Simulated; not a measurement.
C2H4F2O2 (SMILES OC(F)OCF)

The calculation's input:

```
crystal:
  periodic: [false, false, false]
  atoms:
    - {symbol: O, position_ang: [-0.154407, -1.676977, -0.323586]}
    - {symbol: C, position_ang: [-0.370069, -0.719346, 0.621856]}
    - {symbol: F, position_ang: [-0.170422, -1.218125, 1.865815]}
    - {symbol: O, position_ang: [0.529602, 0.342738, 0.530229]}
    - {symbol: C, position_ang: [0.323503, 1.176132, -0.548262]}
    - {symbol: F, position_ang: [-0.767218, 1.984416, -0.330174]}
    - {symbol: H, position_ang: [0.759849, -1.976886, -0.242567]}
    - {symbol: H, position_ang: [-1.407003, -0.387966, 0.530842]}
    - {symbol: H, position_ang: [0.132409, 0.615310, -1.468884]}
    - {symbol: H, position_ang: [1.206656, 1.809406, -0.632271]}
basis:
  gaussian: {orbitals: def2-TZVPP}
hamiltonian: {xc: pbe0, dispersion: d4}
output: {orbitals: {seedname: orbitals}}
```

Launched as:

```sh
dft run in.yaml --threads 4 --pin off --events-out ev --progress --plain --max-ram 10444MiB
```

Geometry: PBE0-D4/def2-TZVP.

Method: RKS PBE0-D4/def2-TZVPP.

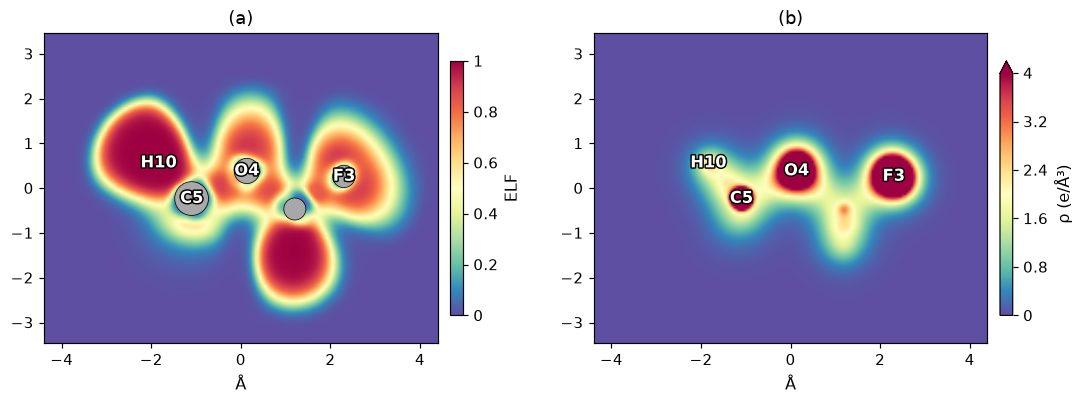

Figure 1. (a) ELF; (b) total electron density on the plane of atoms O4, C5 and H10. Grey discs cover the atomic cores in the ELF map.

Question: Interpret the plot.

Answer: The section cuts through F, O, C and H sites. C–O (1.38 Å): ρ is about 2.3 e/Å³ halfway, with its minimum of 1.9 e/Å³ about 0.5 Å from C; the ELF peaks at about 0.90 between the atoms: a polar covalent bond. C–H (1.09 Å): ρ is about 2.2 e/Å³ halfway; the ELF climbs to about 1 towards the hydrogen, as it does in any bond to H: an ordinary covalent bond to hydrogen. The ELF also peaks beside F3 and O4, away from the bonds: lone-pair regions.

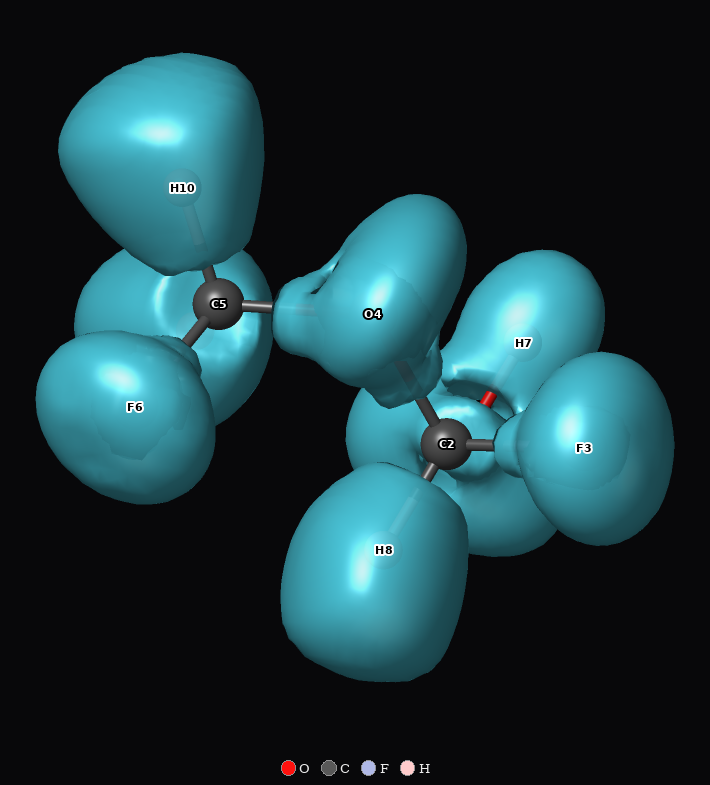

Figure 2. Isosurface of the electron localisation function at 0.75 (cyan), seen at an oblique angle. Only the valence region is drawn (cores and ρ < 0.01 e/Å³ removed).

Question: Identify the bonds, lone pairs and shells in this picture.

Answer: At this value the surface marks out three regions around hydrogen nuclei, two regions on F in which the atom's valence shell and bonds are merged, one region on O in which the atom's valence shell and bonds are merged and one joined region spread over several atoms (H, O), in which their bonds and any lone pairs are merged. Profiles from the grid: C–F (1.36 Å): the ELF peaks at about 0.85 between the atoms, as expected for a polar covalent bond. C–O (1.36 Å): the ELF peaks at about 0.90 between the atoms: a shared but strongly polarised pair.

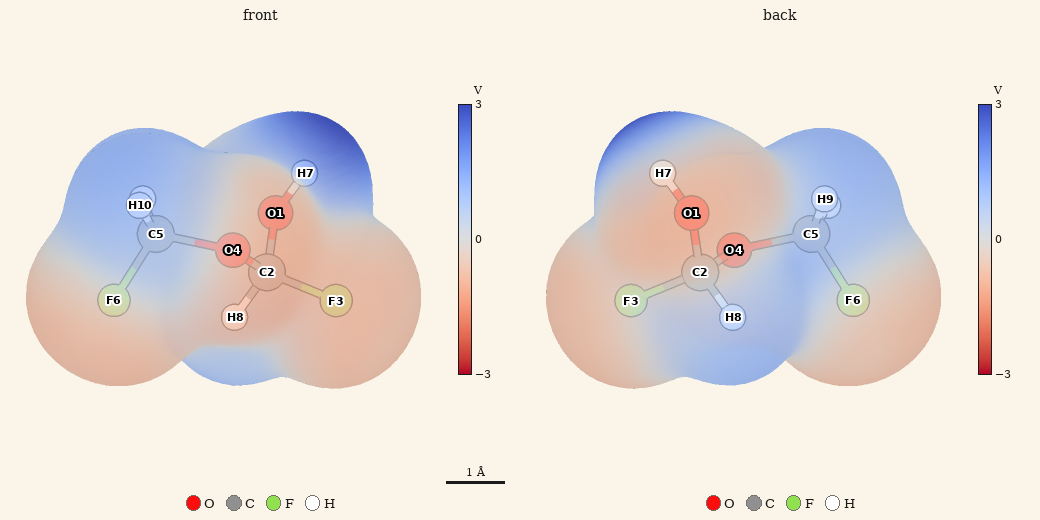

Figure 3. The molecular electrostatic potential painted on the density surface at 0.002 e/bohr³, seen from the front and from behind; the colour scale runs from red (negative) to blue (positive).

Question: Which sites attract a positive test charge, and which a negative one?

Answer: A positive charge is drawn to the negative regions and a negative charge to the positive ones. The most negative region (about −1.0 V) lies over O4, the most positive (about +2.9 V) over H7. O4 is a likely acceptor of a hydrogen bond.

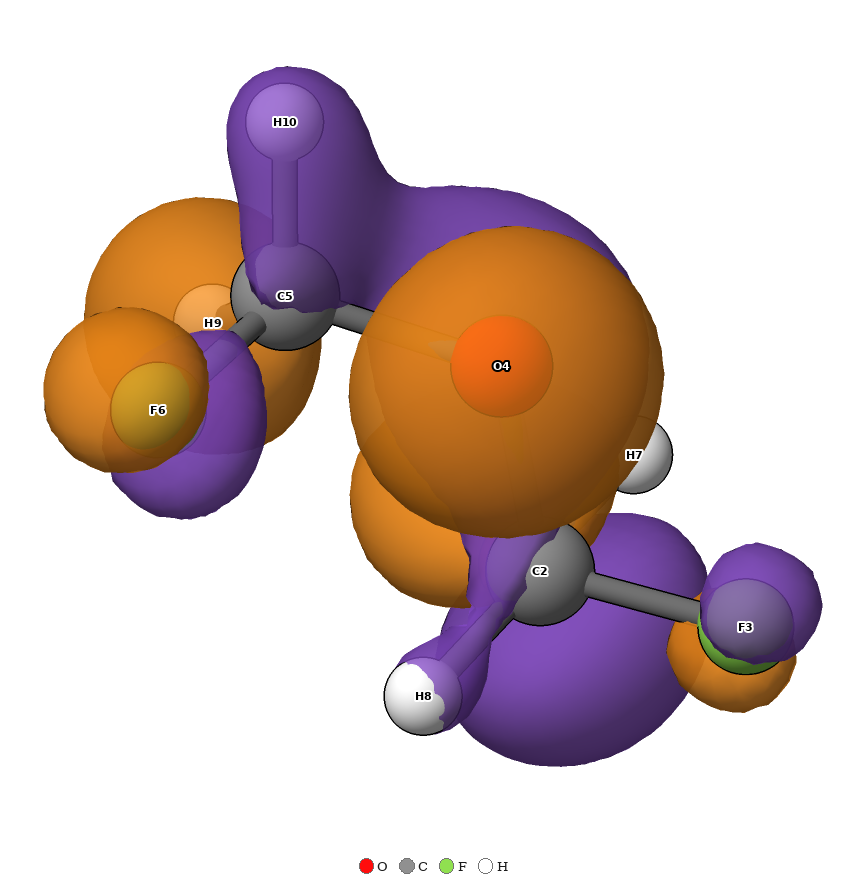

Figure 4. The HOMO at ±0.1 Å⁻³ᐟ² (orange and purple are the two phases), seen at an oblique angle.

Question: Where does this orbital lie, and at what energy?

Answer: It lies mainly on O4 (about 45 %), O1 (about 25 %) and C5 (about 10 %); largely a combination of lone pairs on O4 and O1. Its energy is −9.27 eV.

Cost: the PBE0-D4/def2-TZVPP single point behind this (10 atoms in its input) took 2.2 s of wall time on 4 threads of Arm Neoverse V2. The host was shared, so the time is rough. The program was a development build.
